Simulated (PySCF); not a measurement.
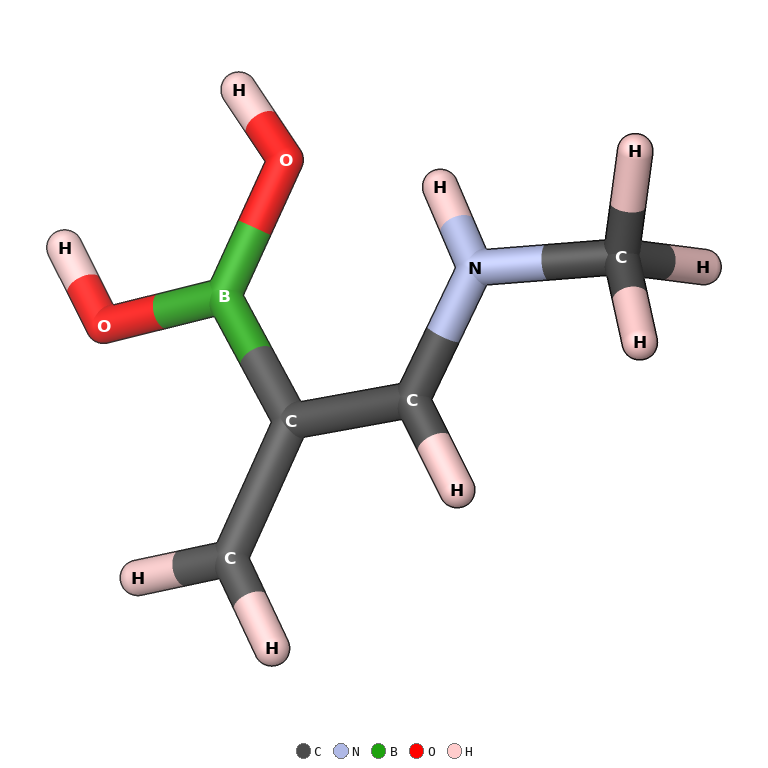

The species is neutral and a spin doublet. The geometry was computed by an optimisation with GFN2-xTB. No frequency run is at hand to confirm it as a minimum. Properties computed with UKS B3LYP, pcH-1 on B C H N O, non-relativistic (PySCF 2.14.0).

What does the calculation give?

The species is C₄H₉BNO₂ (`C=C([CH]NC)B(O)O`).
- ⟨S²⟩ of the determinant: 0.772
- isotropic g value: 2.00273

The geometry is semi-empirical. Around B such bond lengths and angles can be off by a tenth of an ångström or more and by several degrees, and values that hang on the shape move with them.

Cost: the PySCF run behind this (17 atoms in its input) needed 73 s on one thread of Arm Neoverse V1, with a peak memory of 0.97 GiB. The host was shared with other jobs, which can slow a run.
